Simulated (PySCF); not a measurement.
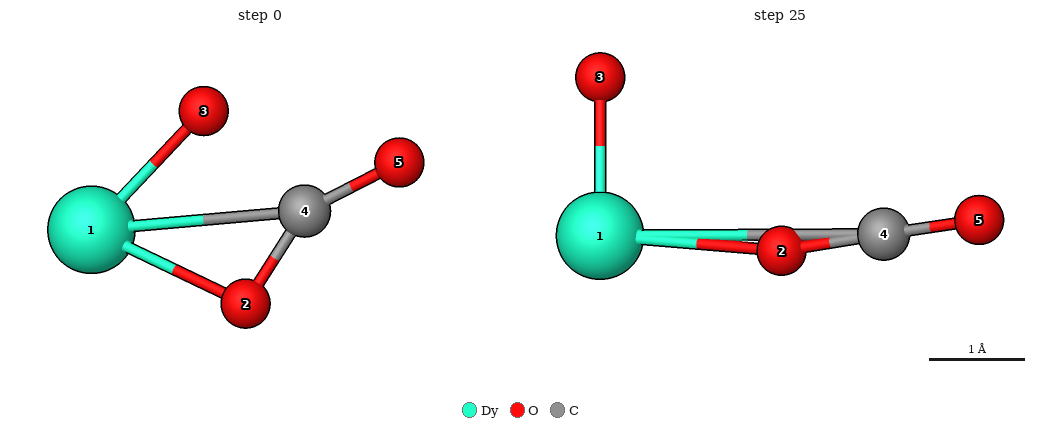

The structure of DyCO3 (charge +2) before (left) and after (right) a relaxation, at one scale.

Style: ball-and-stick. Shown at a tilt.

The start is a saddle point found before, displaced along its imaginary mode.

Level of theory: RKS PBE0, Dy lcecp-2-SVP with ECP54, O def2-SVP, C def2-SVP; non-relativistic Hamiltonian with scalar-relativistic core potentials; density fitting (PySCF 2.14.0). Set-up: symmetry kept (Cs).

Question: Describe what moved and what it gained.

Answer: The largest move after the best rigid fit is that of O3, 1.54 Å. By element the largest moves are O 1.54 Å, C 0.77 Å, Dy 0.14 Å. Some distances before and after: O3–C4 1.693 → 3.919 Å, Dy1–C4 2.513 → 3.362 Å, Dy1–O2 2.070 → 2.176 Å, C4–O5 1.190 → 1.126 Å. Among the angles between lasting bonds that change: Dy1–O2–C4 98.3° → 167.2°, O2–C4–O5 146.8° → 179.3°, O2–Dy1–O3 69.4° → 100.2°. Over 25 geometry steps the energy falls by 277.6 kJ/mol. The largest force component goes from 13 to 0.015 eV/Å. Cost: 2.1 min on 2 threads of Arm Neoverse V1, with other jobs on the host, peak memory 0.94 GiB.
